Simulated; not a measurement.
System: MnNbAsPt₅F₃ (interface cell), 11 atoms in the cell.

```cif
data_structure
_symmetry_space_group_name_H-M 'P 1'
_symmetry_Int_Tables_number 1
_cell_length_a 3.8926
_cell_length_b 3.8713
_cell_length_c 11.4015
_cell_angle_alpha 90.356
_cell_angle_beta 90.445
_cell_angle_gamma 89.442
_cell_volume 171.80
loop_
_atom_site_label
_atom_site_type_symbol
_atom_site_fract_x
_atom_site_fract_y
_atom_site_fract_z
_atom_site_occupancy
Pt1 Pt 0.40482 0.49194 0.09860 1
Pt2 Pt 0.91309 0.92417 0.07778 1
Pt3 Pt 0.42473 0.47744 0.36194 1
Pt4 Pt 0.93092 0.88852 0.36415 1
Pt5 Pt 0.90150 0.42910 0.54082 1
As1 As 0.93558 0.43792 0.22683 1
Mn1 Mn 0.46157 0.96040 0.52985 1
Nb1 Nb 0.85859 0.06582 0.87153 1
F1 F 0.84313 0.57637 0.88272 1
F2 F 0.40159 0.08913 0.87291 1
F3 F 0.85566 0.13671 0.70640 1
```

Level of theory: DFT with PBE, PAW plane waves, spin-polarised, 5×5×2 k mesh, 420 eV cutoff, Fermi-Dirac smearing of 0.025 eV.

What does the calculation give for the electronic structure?

It is a metal. The density of states at the Fermi level is about 5.8 per eV and cell (mean within 0.25 eV), or 0.53 per atom. By projected weight, the states within 0.3 eV of the Fermi level are Pt (55 %) and Nb (25 %). At the Fermi level spin up gives about 3.1 and spin down about 2.7 states per eV, a polarisation (up − down)/(up + down) of about 0.1. The two spin channels differ: the cell has a net moment of 4.8 μB, with spin up in the majority.

The atoms aren't at rest in this cell (largest force 5.9 eV/Å), so the relaxed material can differ. Spin-orbit coupling is left out, which matters for Pt.

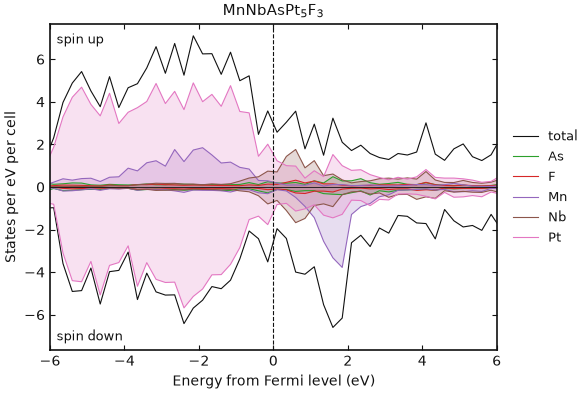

Density of states. Energies are counted from the Fermi level. The partial curves are projected on Löwdin-orthogonalised atomic shells. Spin-down states are drawn negative.

Timing: the run behind this (11 atoms in its input) needed 71 s on 2 threads (processor not recorded). The program was a development build.
